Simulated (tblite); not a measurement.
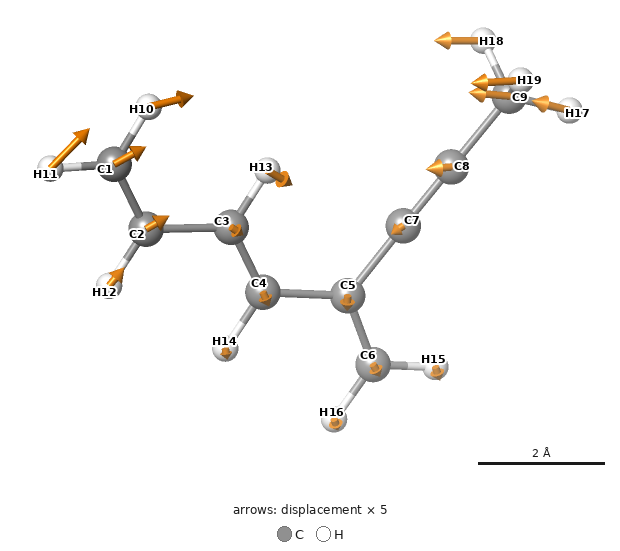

A relaxation of C$_{9}$H$_{10}$. The starting structure is drawn; orange arrows show the displacements, 5 times their true length. The two geometries are superimposed by the best rigid fit.

Style: ball-and-stick. Shown at a tilt.

All numbers below come from GFN2-xTB geometry optimisation, gas phase (tblite). 

What happened in the run?

Answer. After 62 geometry steps the energy has fallen by 0.057 eV. H11 moves most after the best rigid fit: 0.18 Å. Largest moves by element: H 0.18 Å, C 0.15 Å. Among the contacts that change: C2–C3 1.465 → 1.439 Å, C1–H11 1.094 → 1.076 Å, C4–C5 1.468 → 1.451 Å, C9–H19 1.103 → 1.090 Å. Among the angles between lasting bonds that change: C4–C5–C7 120.7° → 118.0°, C2–C1–H11 119.5° → 122.1°, C4–C3–H13 121.6° → 119.4°. Cost: 0.64 s on 1 thread of Arm Neoverse N1, on a shared host.
